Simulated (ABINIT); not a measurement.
## Run report: CrB2, hubbard response calculation (part 1 of 3)

The run: hubbard response calculation of CrB2 (3 atoms in the cell). Method and program: Kohn-Sham DFT of a periodic cell, PBEsol, DFT+U, unnamed-code PAW PBE default generated set, frozen core, spin-polarised (ABINIT 10.8.3).

The structure was built on a prototype by a generator; it need not be a known phase.

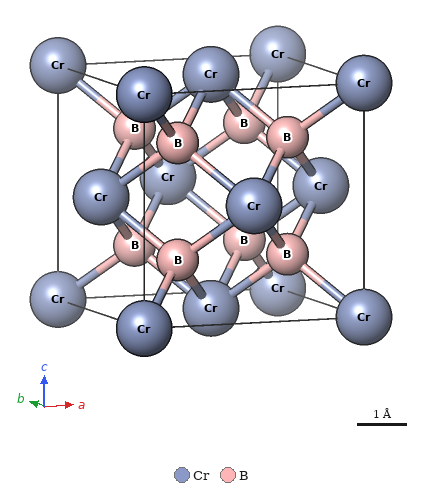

*The structure as given in the input (ball-and-stick view of the cell 4 times as large as that of the calculation, set on its symmetry axes, seen slightly off an axis). An atom can appear more than once, as a periodic image.*

Near neighbours in the periodic cell (some may lie outside the picture): Cr has 8 B at 2.09 Å; B has 4 Cr at 2.09 Å.

## Results in brief

| quantity | value |
| --- | --- |
| outcome | converged |
| space group (tolerance 0.01 Å) | Fm-3m (225) |
| electrons treated | 20 |
| free energy | −2525.5121 eV |
| Fermi energy | 8.717 eV |
| gap on the k-point mesh | none (metallic) |
| net moment of the cell | 3.25 μB |
| pressure | 16.28 GPa |
| largest force (length of the vector) | under 0.001 eV/Å |
| hardware | 1 thread of Intel Xeon @ 2.50GHz (Skylake/Cascade Lake), 192 GiB of memory available, shared host |
| wall time | 9 min |
| peak memory | 0.34 GiB |

## Remarks

Settings chosen away from the usual ones: k set to [2, 2, 2] (from [5, 5, 5]). The settings depart from the standard set-up of this series, which can bear on the numbers. Points of doubt noted for this run: cell small for linear response; PAW spheres overlap.

## Input
```
# Datasets
ndtset 3

# Pseudopotentials
pp_dirpath "./"
pseudos "Cr.GGA_PBE-dft.xml, B.GGA_PBE-dft.xml"

# Structure
structure "poscar:POSCAR"
natom 3

# Plane-wave basis
ecut 15.4
pawecutdg 30.8
pawxcdev 0
pawovlp 30

# k points
kptopt 2
ngkpt 2 2 2
nshiftk 1
shiftk 0.0 0.0 0.0

# Exchange and correlation
ixc -116133

# Bands and occupations
nband 15
occopt 3
tsmear 0.05 eV

# Spin
nsppol 2
spinat
     0.0000000000     0.0000000000     3.0000000000
     0.0000000000     0.0000000000     0.0000000000
     0.0000000000     0.0000000000     0.0000000000
nsym 1

# DFT+U
usepawu 1
lpawu 2 -1
upawu 4.0 0.0 eV
jpawu 0.0 0.0 eV
dmatpuopt 1

# SCF cycle
nstep 120
tolvrs 1.0e-9

# Output
prteig 0
prtebands 0
prtden 0
prtwf 0

# Linear response
irdwfk 1
macro_uj 1
pawujat 1
pawujv1 -0.1 eV
pawujv2 0.05 eV
pawujv3 0.1 eV
```

## File POSCAR
```
CrB2
1.0
    0.0000000000      2.4088300000      2.4088300000
    2.4088300000      0.0000000000      2.4088300000
    2.4088300000      2.4088300000      0.0000000000
Cr B
1 2
Direct
    0.0000000000      0.0000000000      0.0000000000  Cr
    0.2500000000      0.2500000000      0.2500000000  B
    0.7500000000      0.7500000000      0.7500000000  B
```

## File gs.abi
```
# Pseudopotentials
pp_dirpath "./"
pseudos "Cr.GGA_PBE-dft.xml, B.GGA_PBE-dft.xml"

# Structure
structure "poscar:POSCAR"
natom 3

# Plane-wave basis
ecut 15.4
pawecutdg 30.8
pawxcdev 0
pawovlp 30

# k points
kptopt 2
ngkpt 2 2 2
nshiftk 1
shiftk 0.0 0.0 0.0

# Exchange and correlation
ixc -116133

# Bands and occupations
nband 15
occopt 3
tsmear 0.05 eV

# Spin
nsppol 2
spinat
     0.0000000000     0.0000000000     3.0000000000
     0.0000000000     0.0000000000     0.0000000000
     0.0000000000     0.0000000000     0.0000000000
nsym 1

# DFT+U
usepawu 1
lpawu 2 -1
upawu 4.0 0.0 eV
jpawu 0.0 0.0 eV
dmatpuopt 1

# SCF cycle
nstep 120
tolvrs 1.0e-9

# Output
prteig 0
prtebands 0
prtden 0
```

Run as:
```bash
abinit gs.abi > log 2>&1
ln -s gso_WFK runi_DS1_WFK
ln -s gso_WFK runi_DS2_WFK
ln -s gso_WFK runi_DS3_WFK
abinit run.abi > log 2>&1
lruj runo_DS1_LRUJ.nc runo_DS2_LRUJ.nc runo_DS3_LRUJ.nc > lruj.log 2>&1
```

## Log
```
.Version 10.8.3 of ABINIT
 DATASET    1 : space group P1 (#  1); Bravais aP (primitive triclinic)
================================================================================
 Values of the parameters that define the memory need for DATASET  1.
     intxc =       0    ionmov =       0      iscf =      17    lmnmax =      31
     lnmax =       9     mgfft =      24  mpssoang =       4    mqgrid =    3001
     natom =       3  nloc_mem =       2    nspden =       2   nspinor =       1
    nsppol =       2      nsym =       1    n1xccc =       1    ntypat =       2
    occopt =       3   xclevel =       2
       mpw =         272          nfft =       13824          nkpt =           8
 PAW method is used; the additional fine FFT grid is defined by:
   mgfftf=        36    nfftf =     46656
================================================================================
================================================================================

 DATASET    2 : space group P1 (#  1); Bravais aP (primitive triclinic)
================================================================================
 Values of the parameters that define the memory need for DATASET  2.
     intxc =       0    ionmov =       0      iscf =      17    lmnmax =      31
     lnmax =       9     mgfft =      24  mpssoang =       4    mqgrid =    3001
     natom =       3  nloc_mem =       2    nspden =       2   nspinor =       1
    nsppol =       2      nsym =       1    n1xccc =       1    ntypat =       2
    occopt =       3   xclevel =       2
       mpw =         272          nfft =       13824          nkpt =           8
 PAW method is used; the additional fine FFT grid is defined by:
   mgfftf=        36    nfftf =     46656
================================================================================
================================================================================

 DATASET    3 : space group P1 (#  1); Bravais aP (primitive triclinic)
================================================================================
 Values of the parameters that define the memory need for DATASET  3.
     intxc =       0    ionmov =       0      iscf =      17    lmnmax =      31
     lnmax =       9     mgfft =      24  mpssoang =       4    mqgrid =    3001
     natom =       3  nloc_mem =       2    nspden =       2   nspinor =       1
    nsppol =       2      nsym =       1    n1xccc =       1    ntypat =       2
    occopt =       3   xclevel =       2
       mpw =         272          nfft =       13824          nkpt =           8
 PAW method is used; the additional fine FFT grid is defined by:
   mgfftf=        36    nfftf =     46656
================================================================================
================================================================================

--------------------------------------------------------------------------------
------------- Echo of variables that govern the present computation ------------
--------------------------------------------------------------------------------
 -outvars: echo values of preprocessed input variables --------
            acell      1.0000000000E+00  1.0000000000E+00  1.0000000000E+00 Bohr
              amu      5.19961000E+01  1.08110000E+01
         atvshift1      -0.00367   -0.00367   -0.00367   -0.00367   -0.00367
                        -0.00367   -0.00367   -0.00367   -0.00367   -0.00367
                         0.00000    0.00000    0.00000    0.00000    0.00000
                         0.00000    0.00000    0.00000    0.00000    0.00000
                         0.00000    0.00000    0.00000    0.00000    0.00000
                         0.00000    0.00000    0.00000    0.00000    0.00000
         atvshift2       0.00184    0.00184    0.00184    0.00184    0.00184
                         0.00184    0.00184    0.00184    0.00184    0.00184
                         0.00000    0.00000    0.00000    0.00000    0.00000
                         0.00000    0.00000    0.00000    0.00000    0.00000
                         0.00000    0.00000    0.00000    0.00000    0.00000
                         0.00000    0.00000    0.00000    0.00000    0.00000
         atvshift3       0.00367    0.00367    0.00367    0.00367    0.00367
                         0.00367    0.00367    0.00367    0.00367    0.00367
                         0.00000    0.00000    0.00000    0.00000    0.00000
                         0.00000    0.00000    0.00000    0.00000    0.00000
                         0.00000    0.00000    0.00000    0.00000    0.00000
                         0.00000    0.00000    0.00000    0.00000    0.00000
           diemix      4.50000000E-01
        dmatpuopt           1
             ecut      1.54000000E+01 Hartree
           irdwfk           1
              ixc     -116133
           jdtset        1    2    3
           kptopt           2
         kptrlatt        2    0    0      0    2    0      0    0    2
          kptrlen      1.28750823E+01
            lpawu           2      -1
         macro_uj        1
            natom           3
            nband          15
        natvshift        5
           ndtset           3
            ngfft          24      24      24
          ngfftdg          36      36      36
             nkpt           8
           nspden           2
           nsppol           2
            nstep         120
             nsym           1
           ntypat           2
           occopt           3
        pawecutdg      3.08000000E+01 Hartree
          pawovlp      3.0000000000E+01
           pawujv1    -3.6749322176E-03 Hartree
           pawujv2     1.8374661088E-03 Hartree
           pawujv3     3.6749322176E-03 Hartree
         pawxcdev           0
           prtden           0
        prtebands           0
           prteig           0
            prtwf           0
            rprim      0.0000000000E+00  4.5520289839E+00  4.5520289839E+00
                       4.5520289839E+00  0.0000000000E+00  4.5520289839E+00
                       4.5520289839E+00  4.5520289839E+00  0.0000000000E+00
          spgroup           1
           spinat      0.0000000000E+00  0.0000000000E+00  3.0000000000E+00
                       0.0000000000E+00  0.0000000000E+00  0.0000000000E+00
                       0.0000000000E+00  0.0000000000E+00  0.0000000000E+00
           tolvrs      1.00000000E-09
           tsmear      1.83746611E-03 Hartree
            typat      1  2  2
            upawu      1.46997289E-01  0.00000000E+00 Hartree
          usepawu           1
           useylm           1
           xangst      0.0000000000E+00  0.0000000000E+00  0.0000000000E+00
                       1.2044150000E+00  1.2044150000E+00  1.2044150000E+00
                       3.6132450000E+00  3.6132450000E+00  3.6132450000E+00
            xcart      0.0000000000E+00  0.0000000000E+00  0.0000000000E+00
                       2.2760144919E+00  2.2760144919E+00  2.2760144919E+00
                       6.8280434758E+00  6.8280434758E+00  6.8280434758E+00
             xred      0.0000000000E+00  0.0000000000E+00  0.0000000000E+00
                       2.5000000000E-01  2.5000000000E-01  2.5000000000E-01
                       7.5000000000E-01  7.5000000000E-01  7.5000000000E-01
            znucl       24.00000    5.00000

================================================================================

 chkinp: Checking input parameters for consistency, jdtset=   1.

 chkinp: Checking input parameters for consistency, jdtset=   2.

 chkinp: Checking input parameters for consistency, jdtset=   3.

================================================================================
== DATASET  1 ==================================================================

--- !DatasetInfo
iteration_state: {dtset: 1, }
dimensions: {natom: 3, nkpt: 8, mband: 15, nsppol: 2, nspinor: 1, nspden: 2, mpw: 272, }
cutoff_energies: {ecut:  15.4, pawecutdg:  30.8, }
electrons: {nelect:   2.00000000E+01, charge:   0.00000000E+00, occopt:   3.00000000E+00, tsmear:   1.83746611E-03, }
meta: {optdriver: 0, ionmov: 0, optcell: 0, iscf: 17, paral_kgb: 0, }
...

 Real(R)+Recip(G) space primitive vectors, cartesian coordinates (Bohr,Bohr^-1):
 R(1)=  0.0000000  4.5520290  4.5520290  G(1)= -0.1098411  0.1098411  0.1098411
 R(2)=  4.5520290  0.0000000  4.5520290  G(2)=  0.1098411 -0.1098411  0.1098411
 R(3)=  4.5520290  4.5520290  0.0000000  G(3)=  0.1098411  0.1098411 -0.1098411
 Unit cell volume ucvol=  1.8864489E+02 bohr^3
 Angles (23,13,12)=  6.00000000E+01  6.00000000E+01  6.00000000E+01 degrees

 Coarse grid specifications (used for wave-functions):

 getcut: wavevector=  0.0000  0.0000  0.0000  ngfft=  24  24  24
         ecut(hartree)=     15.400   => boxcut(ratio)=   2.11040

 Fine grid specifications (used for densities):

 getcut: wavevector=  0.0000  0.0000  0.0000  ngfft=  36  36  36
         ecut(hartree)=     30.800   => boxcut(ratio)=   2.23842

 getcut : COMMENT -
  Note that boxcut > 2.2 ; recall that boxcut=Gcut(box)/Gcut(sphere) = 2
  is sufficient for exact treatment of convolution.
  Such a large boxcut is a waste : you could raise ecut
  e.g. ecut=   38.581111 Hartrees makes boxcut=2

--- Pseudopotential description ------------------------------------------------
- pspini: atom type   1  psp file is ./Cr.GGA_PBE-dft.xml
 Pseudopotential format is: paw10
 basis_size (lnmax)=  9 (lmn_size= 31), orbitals=   0   0   0   1   1   2   2   2   3
 Spheres core radius: rc_sph= 2.63805767
 Shapefunction is NUMERIC type: directly read from atomic data file
 Radius for shape functions =  2.63805767
 Compensation charge density is not taken into account in XC energy/potential

- pspini: atom type   2  psp file is ./B.GGA_PBE-dft.xml
 Pseudopotential format is: paw10
 basis_size (lnmax)=  5 (lmn_size= 13), orbitals=   0   0   1   1   2
 Spheres core radius: rc_sph= 2.17696450
 Shapefunction is NUMERIC type: directly read from atomic data file
 Radius for shape functions =  2.17696450
 Compensation charge density is not taken into account in XC energy/potential

   6.17364651E+02                                ecore*ucvol(ha*bohr**3)
--------------------------------------------------------------------------------

-inwffil : will read wavefunctions from disk file runi_DS1_WFK

 ******************************************
 DFT+U Method used: FLL
 ******************************************

================================================================================

--- !BeginCycle
iteration_state: {dtset: 1, }
solver: {iscf: 17, nstep: 120, nline: 4, wfoptalg: 10, }
tolerances: {tolvrs: 1.00E-09, }
...

     iter   Etot(hartree)      deltaE(h)  residm     nres2   difmagsph maxmagsph
 ETOT  1  -92.826090497276    -9.283E+01 7.116E-04 7.081E-03 3.311E+00 3.311E+00
 ETOT  2  -92.826078576778     1.192E-05 4.093E-04 1.272E-03 2.538E-03 3.309E+00
 ETOT  3  -92.826077166186     1.411E-06 7.744E-05 1.531E-04 4.989E-04 3.309E+00
 ETOT  4  -92.826076889163     2.770E-07 2.205E-04 7.005E-06 3.582E-05 3.309E+00
 ETOT  5  -92.826076899590    -1.043E-08 4.075E-05 1.595E-06 1.022E-05 3.309E+00
 ETOT  6  -92.826076898415     1.175E-09 1.147E-04 3.651E-08 1.226E-05 3.309E+00
 ETOT  7  -92.826076898797    -3.819E-10 2.075E-05 1.693E-09 1.083E-05 3.309E+00
 ETOT  8  -92.826076898806    -8.896E-12 5.778E-05 1.064E-09 4.164E-06 3.309E+00
 ETOT  9  -92.826076898818    -1.209E-11 1.037E-05 3.832E-10 2.119E-06 3.309E+00

 At SCF step    9       nres2   =  3.83E-10 < tolvrs=  1.00E-09 =>converged.

 Cartesian components of stress tensor (hartree/bohr^3)
  sigma(1 1)= -5.30578511E-04  sigma(3 2)=  1.17951850E-10
  sigma(2 2)= -5.30578458E-04  sigma(3 1)= -6.60215729E-11
  sigma(3 3)= -5.30578525E-04  sigma(2 1)=  2.03302277E-11

--- !ResultsGS
iteration_state: {dtset: 1, }
comment   : Summary of ground state results
lattice_vectors:
- [  0.0000000,   4.5520290,   4.5520290, ]
- [  4.5520290,   0.0000000,   4.5520290, ]
- [  4.5520290,   4.5520290,   0.0000000, ]
lattice_lengths: [   6.43754,    6.43754,    6.43754, ]
lattice_angles: [ 60.000,  60.000,  60.000, ] # degrees, (23, 13, 12)
lattice_volume:   1.8864489E+02
convergence: {deltae: -1.209E-11, res2:  3.832E-10, residm:  1.037E-05, diffor: null, }
etotal    :  -9.28260769E+01
entropy   :   0.00000000E+00
fermie    :   3.19710791E-01
cartesian_stress_tensor: # hartree/bohr^3
- [ -5.30578511E-04,   2.03302277E-11,  -6.60215729E-11, ]
- [  2.03302277E-11,  -5.30578458E-04,   1.17951850E-10, ]
- [ -6.60215729E-11,   1.17951850E-10,  -5.30578525E-04, ]
pressure_GPa:   1.5610E+01
xred      :
- [  0.0000E+00,   0.0000E+00,   0.0000E+00, Cr]
- [  2.5000E-01,   2.5000E-01,   2.5000E-01,  B]
- [  7.5000E-01,   7.5000E-01,   7.5000E-01,  B]
cartesian_forces: # hartree/bohr
- [ -1.64040054E-07,  -2.15396394E-08,  -2.20164530E-08, ]
- [  8.00258075E-08,   1.23867224E-08,   1.48828057E-08, ]
- [  8.40142463E-08,   9.15291697E-09,   7.13364731E-09, ]
force_length_stats: {min:   8.23350391E-08, max:   1.66906619E-07, mean:   1.11351186E-07, }
...

 Integrated electronic and magnetization densities in atomic spheres:
```
